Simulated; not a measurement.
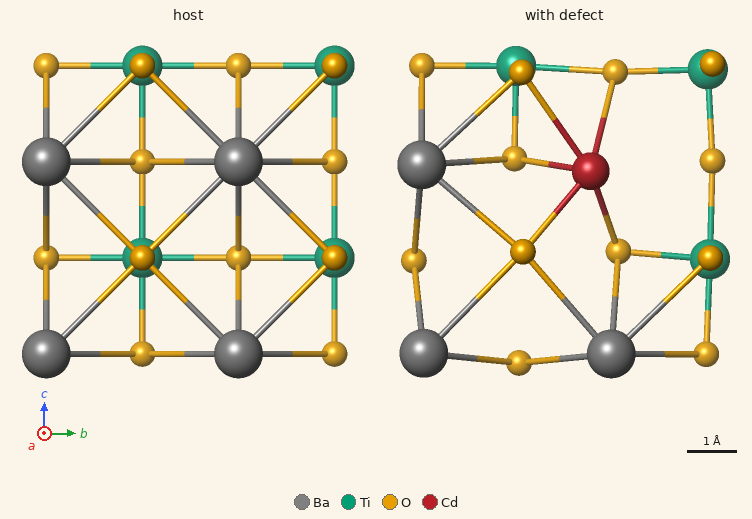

Left: perfect BaTiO3. Right: the same region with a pair of point defects, after relaxing the atoms in a supercell of 40 sites. The picture is a ball-and-stick view of the atoms within 4.6 Å of one point, in a slice 4.2 Å thick across the line of sight, seen along the a axis.

The calculation used DFT, PBEsol, PAW, plane waves. (plane-wave cutoff 420 eV; k-point mesh 1 × 1 × 1; mesh shifted by (0.25, 0.25, 0.25); collinear spin) Fermi-Dirac smearing of 0.01 eV. A uniform background neutralises the charged cell. The axes drawn are those of the host's conventional cell.

**What kind of defect was made?**

A barium atom is replaced by cadmium and a titanium atom is taken out (a vacancy), the two sites 3.4 Å apart.

The charge state of the cell is −1.

**What does the relaxation do around it?**

In the host the Ba atom has 12 O at 2.81 Å; the Cd atom ends with 5 O at 2.25 to 2.56 Å. Around the empty Ti site the host had 6 O at 1.99 Å; after relaxation the nearest atoms are 6 O at 2.05 to 2.17 Å. Of the host's atoms, an oxygen atom moves furthest from its site, by 0.19 Å. The Cd atom itself moves 0.71 Å from where it was put. The cell's net moment is 3.00 μB.

Limits of the set-up: the periodic images lie only 7.9 Å apart, so the values are limited by the cell's size; the cell is charged, on a uniform background, and energies carry no finite-size correction.

Run time: the PBEsol relaxation behind this (39 atoms in its input) took 56 s of wall time on one NVIDIA H100 GPU, with 2 threads of AMD EPYC 7R13. Command: `dft run in.yaml --threads 2 --pin off --max-ram 30400MiB --runs-dir r --events-out ev --progress --plain --backend cuda --devices 0, --max-vram 18GiB`. The machine was shared with other jobs. The program was a development build.
